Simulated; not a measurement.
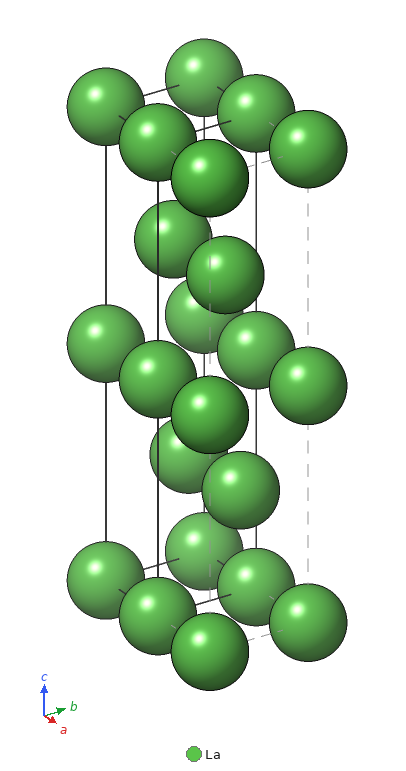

Crystal structure, spheres-only style, seen slightly off an axis. Solid lines give the conventional unit cell, repeated here 2×1×1 times.

La, space group P6_3/mmc (No. 194), a = 3.77 Å, b = 3.77 Å, c = 12.08 Å, α = 90.00°, β = 90.00°, γ = 120.00°.

The calculation used DFT PBE, spin-orbit coupling, plane waves, PAW, with a 600 eV plane-wave basis, a 14×14×4 sampling of the Brillouin zone, Gaussian smearing of 0.05 eV, no moments seeded, so the run stays non-magnetic, spinor wavefunctions.

**Is it conducting or gapped at this level?**

A metal: bands cross the Fermi level.

**Which way would the volume go on relaxing?**

The computed pressure is 0.0 GPa, close to zero.

The initial geometry was a structure type known for this element. Earlier steps of the study may have refined or changed the cell and positions. It went into a calculation with the program.

Cost: a run of the calculation behind this (4 atoms in its input, 2 SCF iterations) took 12 min of wall time on 4 threads (processor not recorded). The program was a development build.
